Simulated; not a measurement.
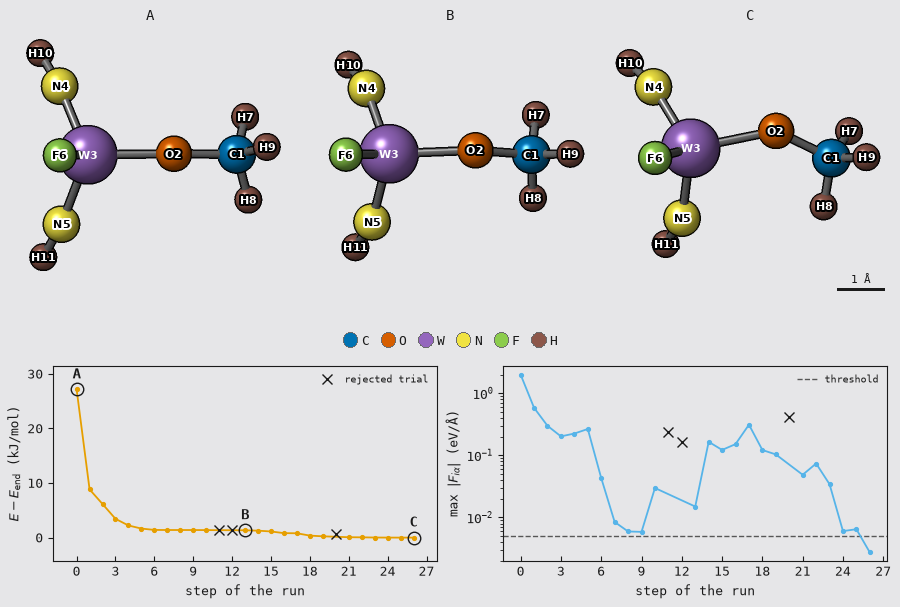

Frames of a relaxation of CH₅FN₂OW, marked on the history of the run. Style: ball-and-stick. Shown face on.

The start comes from GFN2-xTB.

These are results of RKS PBE0-D4/def2-TZVP, not measurements.

Input
```yaml
crystal:
  periodic: [false, false, false]
  atoms:
    - {symbol: C, position_ang: [-0.139110, -1.287440, 1.659530]}
    - {symbol: O, position_ang: [-0.181790, -0.131560, 0.873670]}
    - {symbol: W, position_ang: [-0.060690, 0.963710, -0.610540]}
    - {symbol: N, position_ang: [1.631080, 1.073180, -1.189350]}
    - {symbol: N, position_ang: [-1.156130, 0.399410, -1.911450]}
    - {symbol: F, position_ang: [-0.641890, 2.681490, 0.019760]}
    - {symbol: H, position_ang: [0.849840, -1.763350, 1.566160]}
    - {symbol: H, position_ang: [-0.917060, -1.993560, 1.330950]}
    - {symbol: H, position_ang: [-0.313040, -1.029440, 2.712640]}
    - {symbol: H, position_ang: [2.521360, 1.050150, -1.689780]}
    - {symbol: H, position_ang: [-1.592580, 0.037400, -2.761600]}
basis:
  gaussian: {orbitals: def2-TZVP}
hamiltonian: {xc: pbe0, dispersion: d4}
relax: {f_tol: 0.005, max_steps: 150}
```

Command:
```bash
dft run in.yaml --threads 4 --pin off --events-out ev --progress --plain --max-ram 11315MiB
```

### What happens along the run?

Over 23 accepted moves (26 points after the start) the energy falls by 27.1 kJ/mol. Largest force component: 2 eV/Å at the start, 0.0027 eV/Å at the end. The line search rejected the trial steps at points 11, 12, 20 of the run, counted from 0. The largest moves after the best rigid fit, 0.56 Å, are those of H8 and H11. Largest moves by element: H 0.56 Å, O 0.49 Å, N 0.46 Å, W 0.18 Å, C 0.14 Å, F 0.12 Å. Among the contacts that change: W3–N4 1.791 → 1.745 Å, W3–F6 1.920 → 1.879 Å, O2–W3 1.849 → 1.870 Å, N4–H10 1.022 → 1.006 Å. Bond angles that change, for instance: C1–O2–W3 159.9° → 136.7°, W3–N5–H11 167.6° → 153.0°, W3–N4–H10 168.5° → 160.6°. Among other motions, groups turn about O2–W3 by about 55°, C1–O2 by about 50°. From step 0 to 13: H8 moves most (0.37 Å), energy −25.8 kJ/mol. From step 13 to 26: O and H atoms move most (0.46 Å), energy −1.34 kJ/mol.

```json
{"step": "0", "E − E(0), kJ/mol": "0.00", "largest force component, eV/Å": "1.9952", "note": ""}
{"step": "1", "E − E(0), kJ/mol": "-18.31", "largest force component, eV/Å": "0.5832", "note": ""}
{"step": "2", "E − E(0), kJ/mol": "-20.99", "largest force component, eV/Å": "0.2994", "note": ""}
{"step": "3", "E − E(0), kJ/mol": "-23.70", "largest force component, eV/Å": "0.2023", "note": ""}
{"step": "4", "E − E(0), kJ/mol": "-24.92", "largest force component, eV/Å": "0.2248", "note": ""}
{"step": "5", "E − E(0), kJ/mol": "-25.48", "largest force component, eV/Å": "0.2660", "note": ""}
{"step": "6", "E − E(0), kJ/mol": "-25.74", "largest force component, eV/Å": "0.0431", "note": ""}
{"step": "7", "E − E(0), kJ/mol": "-25.75", "largest force component, eV/Å": "0.0085", "note": ""}
{"step": "8", "E − E(0), kJ/mol": "-25.75", "largest force component, eV/Å": "0.0060", "note": ""}
{"step": "9", "E − E(0), kJ/mol": "-25.75", "largest force component, eV/Å": "0.0059", "note": ""}
{"step": "10", "E − E(0), kJ/mol": "-25.76", "largest force component, eV/Å": "0.0298", "note": ""}
{"step": "11", "E − E(0), kJ/mol": "-25.70", "largest force component, eV/Å": "0.2341", "note": "rejected"}
{"step": "12", "E − E(0), kJ/mol": "-25.66", "largest force component, eV/Å": "0.1637", "note": "rejected"}
{"step": "13", "E − E(0), kJ/mol": "-25.80", "largest force component, eV/Å": "0.0150", "note": ""}
{"step": "14", "E − E(0), kJ/mol": "-25.87", "largest force component, eV/Å": "0.1655", "note": ""}
{"step": "15", "E − E(0), kJ/mol": "-26.02", "largest force component, eV/Å": "0.1224", "note": ""}
{"step": "16", "E − E(0), kJ/mol": "-26.32", "largest force component, eV/Å": "0.1518", "note": ""}
{"step": "17", "E − E(0), kJ/mol": "-26.35", "largest force component, eV/Å": "0.3121", "note": ""}
{"step": "18", "E − E(0), kJ/mol": "-26.78", "largest force component, eV/Å": "0.1220", "note": ""}
{"step": "19", "E − E(0), kJ/mol": "-26.90", "largest force component, eV/Å": "0.1036", "note": ""}
{"step": "20", "E − E(0), kJ/mol": "-26.56", "largest force component, eV/Å": "0.4189", "note": "rejected"}
{"step": "21", "E − E(0), kJ/mol": "-27.07", "largest force component, eV/Å": "0.0487", "note": ""}
{"step": "22", "E − E(0), kJ/mol": "-27.09", "largest force component, eV/Å": "0.0740", "note": ""}
{"step": "23", "E − E(0), kJ/mol": "-27.12", "largest force component, eV/Å": "0.0344", "note": ""}
{"step": "24", "E − E(0), kJ/mol": "-27.14", "largest force component, eV/Å": "0.0060", "note": ""}
{"step": "25", "E − E(0), kJ/mol": "-27.14", "largest force component, eV/Å": "0.0065", "note": ""}
{"step": "26", "E − E(0), kJ/mol": "-27.14", "largest force component, eV/Å": "0.0027", "note": ""}
```

Cost: the PBE0-D4/def2-TZVP relaxation behind this (11 atoms in its input) took 2.4 min of wall time on 4 threads of Arm Neoverse V2. The host was shared with other jobs. The program was a development build.
